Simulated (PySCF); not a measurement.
# [C6H12HgNO4]− (SMILES CC(=O)[O][Hg-]([O]C(C)=O)[N](C)C) at 4 levels

Wanted: a comparison of 4 runs (HF/LANL08, wB97/LANL2DZ, wB97/CRENBL) of [C6H12HgNO4]−. 

Program for the calculation: PySCF 2.14.0.

### Step 1. Starting point

[C6H12HgNO4]− has 24 atoms, charge -1, and is taken as a singlet. SMILES: `CC(=O)[O][Hg-]([O]C(C)=O)[N](C)C`. Geometry: a GFN2-xTB relaxation, a rough one for these elements and not checked as a minimum. This is one conformer, not always the lowest.

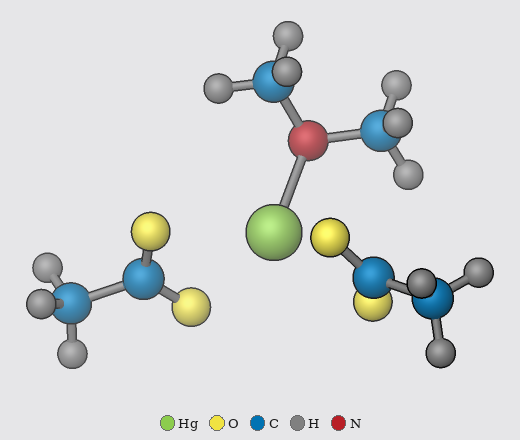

Viewed from a chosen angle; mercury green, oxygen yellow, carbon blue, hydrogen grey, nitrogen red.

### Step 2. Energy and forces at HF/LANL08 (core potential) (run 1)

Contents of input.py:

```python
# CC(=O)[O][Hg-]([O]C(C)=O)[N](C)C
import pyscf.grad
from pyscf import gto

mol = gto.M(
    atom='''
Hg    -0.626010    -0.114631    -0.555504
O     -4.616865     0.223611     1.765477
C     -5.801478    -0.440117    -0.156734
C     -8.691682    -0.530295     0.003042
O     -4.801378    -1.009397    -2.213852
H     -9.439900    -1.695330    -1.512008
H     -9.408871     1.386889    -0.191921
H     -9.259866    -1.266665     1.833696
O      2.208787    -3.404039    -2.111618
C      3.069331    -3.752732     0.054178
C      5.280405    -5.604588     0.331382
O      2.275646    -2.686472     1.997138
H      5.572235    -6.056723     2.312137
H      6.971351    -4.718079    -0.431670
H      4.887342    -7.307401    -0.747273
N      1.190603     3.397539    -0.898508
C      0.963118     4.915423     1.375588
C      3.843911     3.178897    -1.548763
H      2.039090     4.142828     2.988961
H     -1.018657     5.073386     1.916976
H      1.698467     6.825237     0.993505
H      4.058508     2.032325    -3.245907
H      4.609836     5.075974    -1.930865
H      4.996115     2.334341    -0.027382
''',
    verbose=4,
    basis={'default': 'lanl08', 'O': '6-311g**', 'C': '6-311g**', 'H': '6-311g**', 'N': '6-311g**'},
    spin=0,
    max_memory=9920,
    unit='bohr',
    charge=-1,
    ecp={'Hg': 'lanl08'},
)

mf = mol.RHF()
mf.max_cycle = 100
mf.kernel()

etot = mf.e_tot
print('E(%s) = %.9f' % ('HF', etot))
grad = mf.Gradients().kernel()
dip = mf.dip_moment()
pop, q = mf.mulliken_pop()
```

Started as:

```console
OMP_NUM_THREADS=8 python input.py
```

Standard output:

```text
PySCF version 2.14.0

[... 84 lines left out ...]
converged SCF energy = -629.681894734068
[... 13 lines left out ...]
WARN: System has nonzero charge -1; the dipole moment is origin-dependent.
[... 2 lines left out ...]
Dipole moment(X, Y, Z, Debye):  0.96282,  0.08103,  1.01008
[... 283 lines left out ...]
pop of  21 H 2px          0.00271
pop of  21 H 2py          0.00841
pop of  21 H 2pz          0.01214
pop of  22 H 1s           0.26994
pop of  22 H 2s           0.53786
pop of  22 H 3s           0.14250
pop of  22 H 2px          0.00433
pop of  22 H 2py          0.01366
pop of  22 H 2pz          0.00428
pop of  23 H 1s           0.26919
pop of  23 H 2s           0.52914
pop of  23 H 3s           0.13877
pop of  23 H 2px          0.00585
pop of  23 H 2py          0.00586
pop of  23 H 2pz          0.01020
 ** Mulliken atomic charges  **
charge of    0Hg =      1.05718
charge of    1O =     -0.62146
charge of    2C =      0.50038
charge of    3C =     -0.24007
charge of    4O =     -0.62765
charge of    5H =      0.09203
charge of    6H =      0.08958
charge of    7H =      0.09042
charge of    8O =     -0.63447
charge of    9C =      0.50210
charge of   10C =     -0.24163
charge of   11O =     -0.62523
charge of   12H =      0.09048
charge of   13H =      0.08834
charge of   14H =      0.08682
charge of   15N =     -0.80497
charge of   16C =     -0.05127
charge of   17C =     -0.04512
charge of   18H =      0.04160
charge of   19H =      0.08142
charge of   20H =      0.02721
charge of   21H =      0.07592
charge of   22H =      0.02744
charge of   23H =      0.04098
```

Wall time 43 s (8 threads of Intel Xeon Platinum 8488C (Sapphire Rapids), shared host); peak memory 7.5 GiB.

### Step 3. Energy and gradient at HF/LANL08 (density fitting, core potential) (run 2)

Contents of calc.py:

```python
from pyscf import gto, scf

molecule = gto.M(
    atom='''
Hg    -0.626010    -0.114631    -0.555504
O     -4.616865     0.223611     1.765477
C     -5.801478    -0.440117    -0.156734
C     -8.691682    -0.530295     0.003042
O     -4.801378    -1.009397    -2.213852
H     -9.439900    -1.695330    -1.512008
H     -9.408871     1.386889    -0.191921
H     -9.259866    -1.266665     1.833696
O      2.208787    -3.404039    -2.111618
C      3.069331    -3.752732     0.054178
C      5.280405    -5.604588     0.331382
O      2.275646    -2.686472     1.997138
H      5.572235    -6.056723     2.312137
H      6.971351    -4.718079    -0.431670
H      4.887342    -7.307401    -0.747273
N      1.190603     3.397539    -0.898508
C      0.963118     4.915423     1.375588
C      3.843911     3.178897    -1.548763
H      2.039090     4.142828     2.988961
H     -1.018657     5.073386     1.916976
H      1.698467     6.825237     0.993505
H      4.058508     2.032325    -3.245907
H      4.609836     5.075974    -1.930865
H      4.996115     2.334341    -0.027382
''',
    charge=-1,
    verbose=4,
    unit='bohr',
    max_memory=9920,
    basis={'default': 'lanl08', 'O': '6-311g**', 'C': '6-311g**', 'H': '6-311g**', 'N': '6-311g**'},
    ecp={'Hg': 'lanl08'},
)

hf = scf.RHF(molecule)
hf = hf.density_fit()
hf.max_cycle = 100
hf.kernel()

e_tot = hf.e_tot
print('Final energy', e_tot)
grad = hf.nuc_grad_method().kernel()
hf.analyze()
```

Started as:

```console
OMP_NUM_THREADS=8 python calc.py
```

Standard output:

```text
PySCF version 2.14.0

[... 148 lines left out ...]
MO #12  energy= -1.27559833623374  occ= 2
[... 25 lines left out ...]
MO #38  energy= -0.42089079089042  occ= 2
[... 25 lines left out ...]
MO #64  energy= 0.371250980768048  occ= 0
[... 25 lines left out ...]
MO #90  energy= 0.807125402169909  occ= 0
[... 25 lines left out ...]
MO #116 energy= 1.07027949005662   occ= 0
[... 25 lines left out ...]
MO #142 energy= 1.61349266058389   occ= 0
[... 25 lines left out ...]
MO #168 energy= 2.03585678935636   occ= 0
[... 25 lines left out ...]
MO #194 energy= 2.73148343739879   occ= 0
[... 25 lines left out ...]
MO #220 energy= 3.18116157431295   occ= 0
[... 25 lines left out ...]
MO #246 energy= 3.8167494312957    occ= 0
[... 25 lines left out ...]
MO #272 energy= 5.10514695420563   occ= 0
[... 26 lines left out ...]
WARN: Weak orthogonality for localized orbitals 2.425181327126014e-09
[... 290 lines left out ...]
pop of  22 H 3s           0.00193
pop of  22 H 2px          0.00019
pop of  22 H 2py          0.00120
pop of  22 H 2pz          0.00012
pop of  23 H 1s           0.94740
pop of  23 H 2s           0.00591
pop of  23 H 3s           0.00220
pop of  23 H 2px          0.00046
pop of  23 H 2py          0.00038
pop of  23 H 2pz          0.00089
 ** Mulliken atomic charges  **
charge of    0Hg =      1.51687
charge of    1O =     -0.72791
charge of    2C =      0.60791
charge of    3C =     -0.32407
charge of    4O =     -0.73163
charge of    5H =      0.09597
charge of    6H =      0.10273
charge of    7H =      0.09825
charge of    8O =     -0.73779
charge of    9C =      0.60626
charge of   10C =     -0.32476
charge of   11O =     -0.72487
charge of   12H =      0.09459
charge of   13H =      0.10158
charge of   14H =      0.09712
charge of   15N =     -0.77922
charge of   16C =     -0.14824
charge of   17C =     -0.14757
charge of   18H =      0.04263
charge of   19H =      0.08000
charge of   20H =      0.04063
charge of   21H =      0.07853
charge of   22H =      0.04022
charge of   23H =      0.04276

WARN: System has nonzero charge -1; the dipole moment is origin-dependent.
Location of origin: [0. 0. 0.]

Dipole moment(X, Y, Z, Debye):  0.94197,  0.04434,  1.00956
```

It took 18 s on 8 threads of Intel Xeon Platinum 8488C (Sapphire Rapids), shared host; peak memory 1.8 GiB.

Run 3 isn't shown in full; the table further down has it.

### Step 4. Energy and gradient at wB97/CRENBL (density fitting, core potential) (run 4)

Contents of geometry.xyz:

```xyz
24
C6H12HgNO4
Hg    -0.331270    -0.060660    -0.293960
O     -2.443140     0.118330     0.934250
C     -3.070010    -0.232900    -0.082940
C     -4.599440    -0.280620     0.001610
O     -2.540780    -0.534150    -1.171520
H     -4.995380    -0.897130    -0.800120
H     -4.978960     0.733910    -0.101560
H     -4.900110    -0.670290     0.970350
O      1.168840    -1.801340    -1.117420
C      1.624220    -1.985860     0.028670
C      2.794270    -2.965820     0.175360
O      1.204220    -1.421620     1.056840
H      2.948700    -3.205080     1.223530
H      3.689080    -2.496700    -0.228430
H      2.586270    -3.866910    -0.395440
N      0.630040     1.797900    -0.475470
C      0.509660     2.601130     0.727930
C      2.034110     1.682200    -0.819570
H      1.079040     2.192290     1.581690
H     -0.539050     2.684720     1.014420
H      0.898790     3.611760     0.525740
H      2.147670     1.075460    -1.717660
H      2.439420     2.686090    -1.021770
H      2.643830     1.235280    -0.014490
```

Contents of run.py:

```python
# CC(=O)[O][Hg-]([O]C(C)=O)[N](C)C
from pyscf import gto, dft
from pyscf import df

mol = gto.Mole()
mol.atom = 'geometry.xyz'
mol.ecp = {'Hg': 'crenbl', 'O': 'crenbl', 'C': 'crenbl', 'N': 'crenbl'}
mol.verbose = 4
mol.spin = 0
mol.basis = 'crenbl'
mol.charge = -1
mol.max_memory = 9920
mol.build()

mf = dft.RKS(mol)
mf.xc = 'wb97'
mf = mf.density_fit(auxbasis=df.aug_etb(mol, beta=2.0))
mf.diis_space = 6
mf.kernel()
if not mf.converged:
    mf = mf.newton().run(mf.mo_coeff, mf.mo_occ)

etot = mf.e_tot
print('Final energy', etot)
grad = mf.nuc_grad_method().kernel()
```

Started as:

```console
OMP_NUM_THREADS=8 python run.py
```

Standard output:

```text
PySCF version 2.14.0

[... 124 lines left out ...]
converged SCF energy = -268.668197303891
Final energy -268.6681973038909
[... 1 line left out ...]
******** <class 'pyscf.df.grad.rks.Gradients'> for <class 'pyscf.df.df_jk.DFRKS'> ********
unit = Eh/Bohr
grid_response = False
--------------- DFRKS gradients ---------------
         x                y                z
0 Hg     0.0048467650    -0.0073063704     0.0065318048
1 O    -0.0245535592    -0.0093926823    -0.0338638038
2 C     0.0640176918     0.0040871183    -0.0055252111
[... 20 lines of this table left out ...]
23 H    -0.0028860480     0.0019806948    -0.0024168265
----------------------------------------------
```

It took 50 s on 8 threads of Intel Xeon Platinum 8488C (Sapphire Rapids), shared host; peak memory 2.3 GiB.

### Step 5. Overview of the runs

```csv
run,level,integral approximation,light atom basis,energy (Eh),HOMO energy (eV),LUMO energy (eV),HOMO–LUMO gap (eV),wall time
1,HF/LANL08 (core potential),none,6-311g**,-629.681895,-4.45,6.55,11.01,43 s
2,"HF/LANL08 (density fitting, core potential)",auto,6-311g**,-629.729648,-4.44,6.57,11.02,18 s
3,wB97/LANL2DZ (core potential),none,–,-634.216880,-3.51,6.09,9.60,62 s
4,"wB97/CRENBL (density fitting, core potential)",etb,–,-268.668197,-3.84,5.42,9.26,50 s
```

### Step 6. Summary of results

```
                                                    quantity          value
                                         run 4: total energy  -268.66820 Eh
                                          run 4: HOMO energy       -3.84 eV
                                          run 4: LUMO energy        5.42 eV
run 4: HOMO–LUMO gap (to an unbound level, set by the basis)        9.26 eV
                             run 4: largest force on an atom     3.311 eV/Å
```

In words: The HOMO–LUMO gap runs from 9.26 eV (wB97/CRENBL) to 11.02 eV (HF/LANL08). The two ends differ in method and basis. The empty levels of an anion lie above zero and hang on the basis. All runs together took 2.9 min, the longest 62 s.
